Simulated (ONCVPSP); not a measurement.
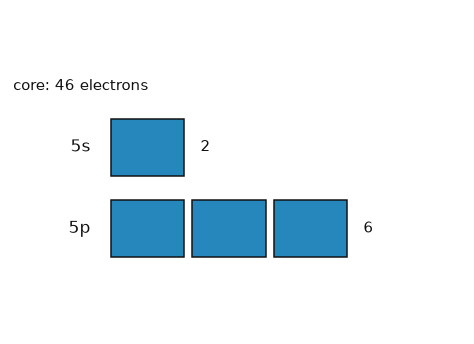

Figure 1. The valence shells of the reference configuration: a box for each of the 2l + 1 orbitals, shaded by the share of the shell that is filled, with the electron count at the right.

# Pseudopotential generation for Xe

System: xenon (Xe, Z = 54), core [Kr] 4d10, reference valence 5s2 5p6, valence charge 8.
Method: ONCV potential, PBE, scalar-relativistic, made with ONCVPSP 4.0.1.

## Input
```
# ATOM AND REFERENCE CONFIGURATION
# atsym  z   nc   nv     iexc    psfile
  Xe 54.00    9    2        4      upf
#
#   n    l    f
    1    0    2.00
    2    0    2.00
    2    1    6.00
    3    0    2.00
    3    1    6.00
    3    2   10.00
    4    0    2.00
    4    1    6.00
    4    2   10.00
    5    0    2.00
    5    1    6.00
#
# PSEUDOPOTENTIAL AND OPTIMIZATION
# lmax
    1
#
#   l,   rc,      ep,       ncon, nbas, qcut
    0    1.50    0.00    3    6    5.10
    1    1.70    0.00    4    7    4.40
#
# LOCAL POTENTIAL
# lloc, lpopt,  rc(5),   dvloc0
    4    5    1.05   -1.00
#
# VANDERBILT-KLEINMAN-BYLANDER PROJECTORs
# l, nproj, debl
    0    2    1.60
    1    2    2.60
#
# MODEL CORE CHARGE
# icmod, fcfact, rcfact
    2    0.50    0.70
#
# LOG DERIVATIVE ANALYSIS
# epsh1, epsh2, depsh
   -2.00    5.00    0.02
#
# OUTPUT GRID
# rlmax, drl
    6.00    0.01
#
# TEST CONFIGURATIONS
# ncnf
    4
# nvcnf
#   n    l    f
    2
    5    0    2.00
    5    1    5.00
#
    2
    5    0    2.00
    5    1    4.00
#
    2
    5    0    2.00
    5    1    3.00
#
    2
    5    0    2.00
    5    1    2.00
#
```

Hardware: 1 CPU thread, shared host.

Launched with:
```bash
oncvpsp.x < Xe.dat > Xe.out
```

## Output (extracts)
```
ONCVPSP  (Optimized Norm-Conservinng Vanderbilt PSeudopotential)
scalar-relativistic version 4.0.1

#   n    l    f        energy (Ha)
    1    0    2.00    -1.2632003E+03
    2    0    2.00    -1.9659159E+02
    2    1    6.00    -1.7639350E+02
    3    0    2.00    -4.0210942E+01
    3    1    6.00    -3.3688532E+01
    3    2   10.00    -2.4019482E+01
    4    0    2.00    -7.2564340E+00
    4    1    6.00    -5.1914955E+00
    4    2   10.00    -2.1823031E+00
    5    0    2.00    -7.2550879E-01
    5    1    6.00    -3.0261263E-01

Reference configufation results
  iterations    21
  all-electron total energy (Ha)   -7.44730119D+03

Begin loop to  construct optimized pseudo wave functions
and semi-local pseudopoentials for all angular momenta

   Wellstate for l =  0  n =  6
     eigenvalue =   0.8745
     asymptotic potential =   1.3745
     half-point radius =  3.1485

Calculating optimized projector #   1

 for l=   0

    Fraction of norm inside rc  0.292658
    Optimizing pswf for qcut=   5.09 a_B^-1,  ecut=  12.94 Ha
    Residual kinetic energy error=  1.54D-04 Ha
 ERROR pspot:  first pseudo wave function has node,          program will stop
 ERROR pspot: try changing psp parameters for this l
```

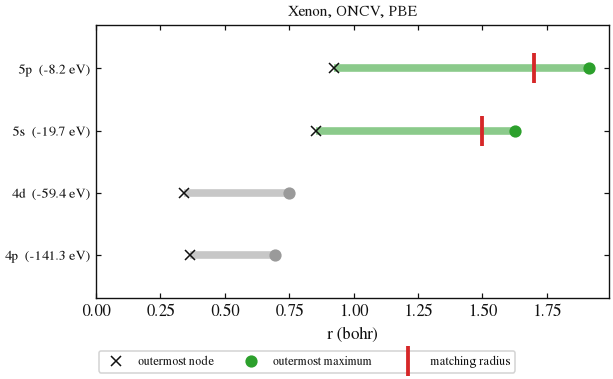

Figure 2. Outer shells of the all-electron reference atom: each bar runs from the outermost node (or the nucleus) to the outermost maximum of u(r); the tick is the radius chosen for the pseudo-wave. Shells without a tick have no pseudo-wave of their own. Levels, nodes and maxima are from ld1.x, scalar-relativistic.

- Radii against the shells: 5s: 1.50 bohr, between node and maximum; 5p: 1.70 bohr, between node and maximum.

## What the run reported

- outcome: ended with an error

## What went wrong

The generator stopped with the message “ERROR pspot: first pseudo wave function has node, program will stop”. In words: the optimised pseudo-wave of the first projector has a node, so the radial equation cannot be inverted for a potential. It was at work on the s channel when it stopped.

Run time: the ONCVPSP run behind this lasted 0.3 s of wall time on one thread (processor not recorded).
